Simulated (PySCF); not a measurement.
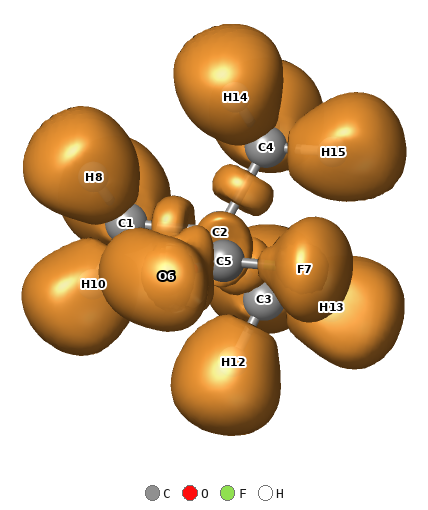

C₅H₉FO. Isosurface of the ELF at 0.75 (orange), seen at a tilt. Core shells and regions of very low density are left out.

Geometry: PBE0-D3(BJ)/def2-SVP.

These are results of PBE0/pcSseg-1, SCF density, gas phase, non-relativistic in PySCF, not measurements.

Input

```
{"job": {"kind": "nmr", "xc": "PBE0", "basis": "pcSseg-1"}, "charge": 0, "multiplicity": 1}
C      0.191470     1.355044    -0.681502
C     -0.056621     0.037020     0.044515
C     -0.490257    -1.055747    -0.942284
C      1.199578    -0.412808     0.803021
C     -1.175268     0.239086     1.042890
O     -1.803040     1.218891     1.257525
F     -1.430350    -0.889286     1.731937
H      0.465780     2.151754     0.024730
H      1.010463     1.234989    -1.406239
H     -0.706664     1.685642    -1.222628
H      0.307245    -1.218111    -1.682945
H     -1.402837    -0.765073    -1.484885
H     -0.682146    -2.007116    -0.426423
H      1.530632     0.354788     1.519095
H      1.021041    -1.346849     1.353991
H      2.017769    -0.584506     0.087324
```

Launched as:

```sh
OMP_NUM_THREADS=1 python probes_run.py task.json out
```

Q: Where are the electrons localised?

A: At this value the surface marks out four regions between bonded C–C atoms (shared pairs), nine regions around hydrogen nuclei, one region on F in which the atom's valence shell and bonds are merged and one region on O in which the atom's valence shell and bonds are merged.

Values along some short contacts:
C–O (1.18 Å): the ELF peaks at about 0.85 between the atoms: a multiple bond. C–F (1.35 Å): the ELF peaks at about 0.80 between the atoms (a shared but strongly polarised pair).

The PBE0/pcSseg-1 NMR shielding run behind this (16 atoms in its input) took 23 s of wall time on one thread of Arm Neoverse V1, with a peak memory of 0.95 GiB. The host was shared with other jobs, which can slow a run.
